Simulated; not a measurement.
# Stretching a chain: linear Nb chain

Runs of a linear Nb chain, by PBE; each point is a run of its own.

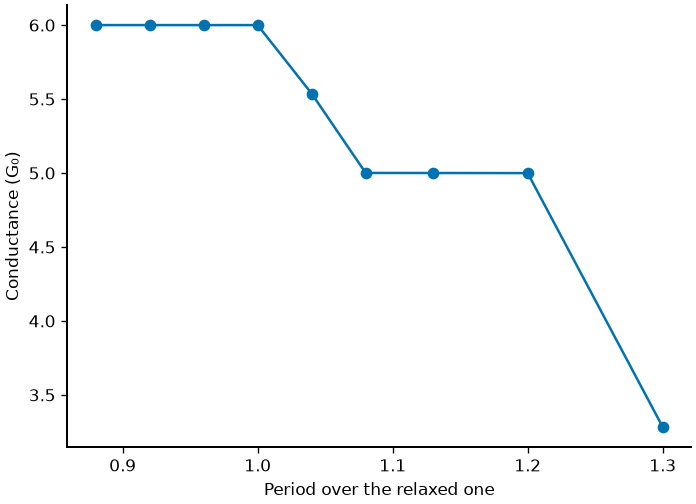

At the relaxed period the conductance is 6.00 G₀; squeezed to 0.88 of it the chain has 6.00 and drawn out to 1.30 it has 3.28. The sizes of the chain's magnetic moments add up to 0.0 μB a cell at 0.88 and 4.0 at 1.3. They change most between 1.2 and 1.3, from 2.0 to 4.0 μB, where the conductance goes from 5.00 to 3.28 G₀; runs started from other moments may change elsewhere. The atoms stay evenly spaced along the axis here, where a real chain might bend, pair up or break. The values count the open channels of a perfect chain, without contacts. Thermal smearing or an odd number of channels over both spins keeps some of them from being whole numbers.

| Period over the relaxed one | Conductance (G₀) |
| --- | --- |
| 0.88 | 6.00 |
| 0.92 | 6.00 |
| 0.96 | 6.00 |
| 1 | 6.00 |
| 1.04 | 5.54 |
| 1.08 | 5.00 |
| 1.13 | 5.00 |
| 1.2 | 5.00 |
| 1.3 | 3.28 |

Unless a measurement is named, the values are calculated.

Wall times in the study that this comes from, which may hold more runs than are used here (SCF and transmission, PBE, spin-polarised, Nb, 1 atom, cutoff 420 eV), all on 4 threads of Arm Neoverse V2, shared host:

| k-mesh | wall time |
| --- | --- |
| 1×1×40 | 21 s |
| 1×1×38 | 20 s |
| 1×1×37 | 20 s |
| 1×1×35 | 19 s |
| 1×1×34 | 19 s |
| 1×1×33 | 28 s |
| 1×1×31 | 24 s |
| 1×1×29 | 27 s |
| 1×1×27 | 17 s |
